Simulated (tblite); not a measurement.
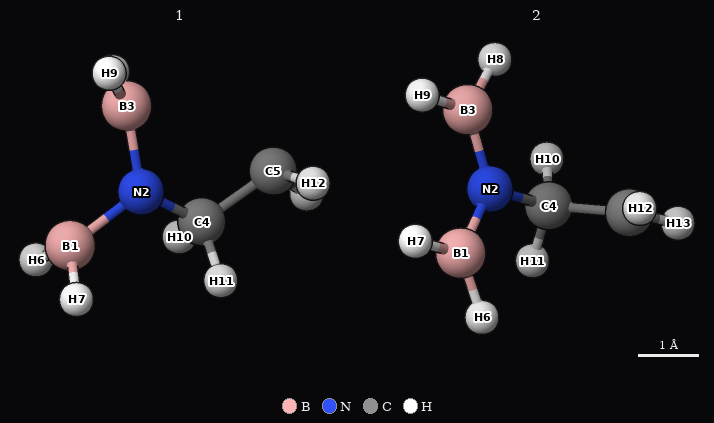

Two geometries of C2H8B2N (multiplicity 2), drawn at one scale. One is the start of a relaxation, the other its converged end. The picture is a ball-and-stick view, seen from a free direction.

All numbers below come from GFN2-xTB geometry optimisation, gas phase in tblite 0.8.0. 

### Which of the two is the end point?

Structure 2 is the relaxed one. After 140 geometry steps the energy has fallen by 56.8 kcal/mol. The atom that moves furthest after the best rigid fit is H6 (2.11 Å). By element the largest moves are H 2.11 Å, C 0.72 Å, B 0.68 Å, N 0.34 Å. Among the contacts that change: B1–N2 1.507 → 1.412 Å, N2–B3 1.476 → 1.411 Å, N2–C4 1.406 → 1.462 Å, C5–H12 1.117 → 1.071 Å. Bond angles that change, for instance: H12–C5–H13 104.2° → 119.6°, C4–C5–H13 106.7° → 119.8°, C4–C5–H12 108.0° → 120.6°.

Run time: the GFN2-xTB geometry optimisation behind this (13 atoms in its input) needed 0.41 s (wall time) on one thread of Arm Neoverse V2, with a peak memory of 0.18 GiB. The host was shared with other jobs, which can slow a run.
